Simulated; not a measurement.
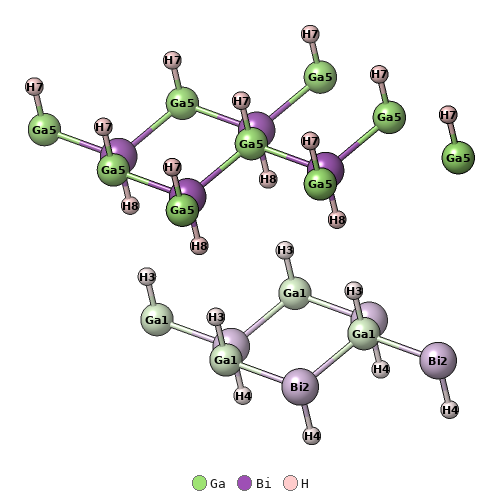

The system is a bilayer of two GaBiH₂ sheets of the chair type (8 atoms in the cell); the picture shows the structure at the first grid point; the lower layer is drawn fainter. The upper layer of a bilayer is slid over the lower one; relaxed at each slide: nothing; the origin of the map has H8 above H3; the distance between the facing planes is held at 2.60 Å. Places are given modulo a cell vector. The map is drawn in real space over the plane of the slide. Grid: 9 × 9 points; 19 points were computed and 62 follow by symmetry. Energies: meV/Å², counted from the lowest grid point. At a held distance the lowest stacking need not be the one that binds best once the distance relaxes. The calculation used DFT PBE+D3(BJ), scalar-relativistic, plane waves, PAW. Settings: cutoff 420 eV, k-mesh 6×6×1, gaussian smearing 0.05 eV, no spin polarisation.

Its coordinates:

```yaml
crystal:
  lattice:
    - [4.53728, 0.00000, 0.00000]
    - [-2.26864, 3.92940, 0.00000]
    - [0.00000, 0.00000, 25.85824]
  atoms:
    - { symbol: Ga, position: [0.33333, 0.66667, 0.27484] }
    - { symbol: Bi, position: [0.66666, 0.33333, 0.24330] }
    - { symbol: H, position: [0.33333, 0.66667, 0.33564] }
    - { symbol: H, position: [0.66666, 0.33333, 0.17403] }
    - { symbol: Ga, position: [0.00001, 0.00000, 0.53701] }
    - { symbol: Bi, position: [0.33333, 0.66667, 0.50547] }
    - { symbol: H, position: [0.00001, 0.00000, 0.59781] }
    - { symbol: H, position: [0.33333, 0.66667, 0.43619] }
```

Range: slide of the upper layer along the first cell vector from 0.000 to 0.889; slide of the upper layer along the second cell vector from 0.000 to 0.889.

### What will the energy surface look like?

The lowest grid point is at (0/9, 0/9) of the cell vectors. No other kind of well shows on this grid. The highest grid point, (6/9, 3/9) of the cell vectors, lies 0.302 meV/Å² above the lowest. On the interpolated surface the easiest way out of the lowest well to its copy in the next cell or period passes a barrier of about 0.26 meV/Å². Facing atoms of the upper layer at the lowest point: H above H, the Bi behind them above H; at the highest: H above a hollow.

```tsv
second ↓, first →	0/9	1/9	2/9	3/9	4/9	5/9	6/9	7/9	8/9
8/9	0.036	0.096	0.179	0.245	0.268	0.245	0.179	0.096	0.036
7/9	0.122	0.179	0.240	0.274	0.274	0.240	0.179	0.122	0.098
6/9	0.208	0.245	0.274	0.285	0.274	0.245	0.208	0.183	0.183
5/9	0.258	0.268	0.274	0.274	0.268	0.258	0.251	0.248	0.251
4/9	0.258	0.245	0.240	0.245	0.258	0.275	0.288	0.288	0.275
3/9	0.208	0.179	0.179	0.208	0.251	0.288	0.302	0.288	0.251
2/9	0.122	0.096	0.122	0.183	0.248	0.288	0.288	0.248	0.183
1/9	0.036	0.036	0.098	0.183	0.251	0.275	0.251	0.183	0.098
0/9	0.000	0.036	0.122	0.208	0.258	0.258	0.208	0.122	0.036
```

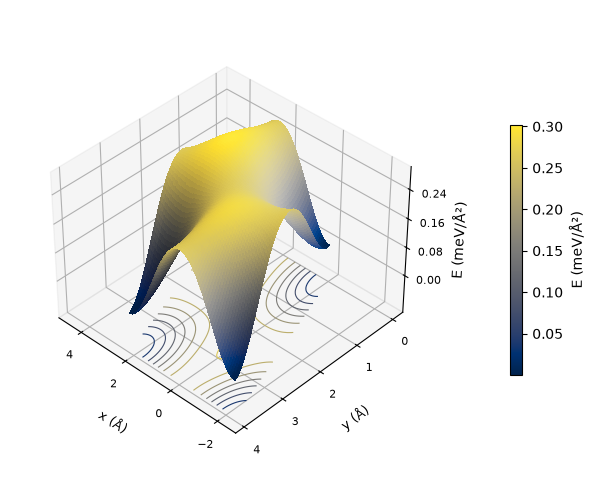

Drawn: a relief with its contours projected below, the highest walls cut off. Between grid points the surface is interpolated.

Each point was launched as `dft run input.yaml --threads 1 --pin off --max-ram 3072MiB --backend cpu --events-out ev --progress --plain --runs-dir out`. Time for the 19 points that were run: 7.5 min on 1 thread of Arm Neoverse V2, with other jobs on the host.
